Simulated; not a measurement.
# States layer by layer in Sc/Re(0001)

The density of states of Sc/Re(0001), projected onto the atoms of each layer (r²SCAN, 6 × 6 k-points in the plane). Symbols along the top name the layers, the dashed line is the Fermi level. The brightest or darkest 1 % of values share one colour.

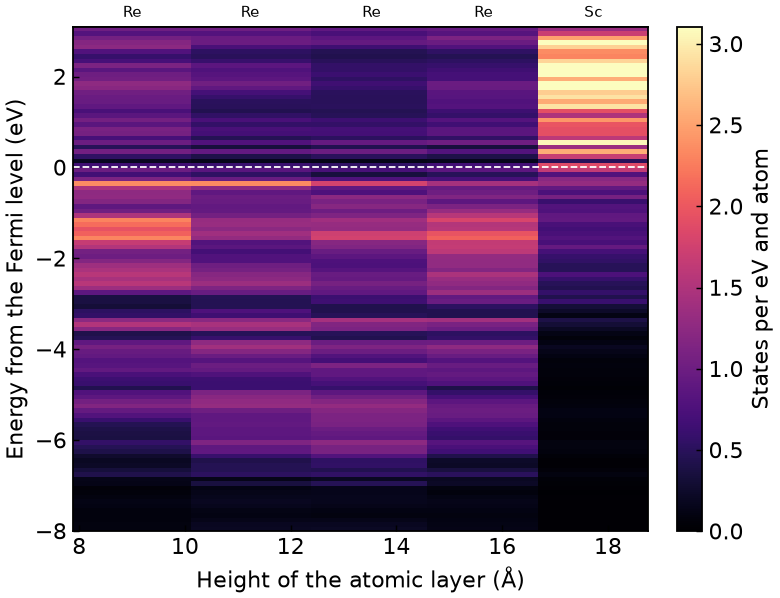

Within 1 eV of the Fermi level the Sc layer at 17.7 Å (one atom a cell, where full layers have four) has the most states, 1.42 per eV and atom, and the Re layers at 11.2, 13.5 and 15.6 Å the fewest, 0.79. There is one Sc atom to 26.4 Å² of surface. Sc sits on the upper face alone, in hcp hollows; whether it would rather sit elsewhere isn't told here. The lower face is bare. Only some of the empty bands were computed, so the map stops below the last of them and may lack states near its top. Spin–orbit coupling is left out.

Measured cost: 8.2 min on 4 threads of Arm Neoverse V2, shared host (relaxation of atoms and DOS, r2SCAN, ScRe16, 17 atoms, k-mesh 6×6×1, cutoff 500 eV).
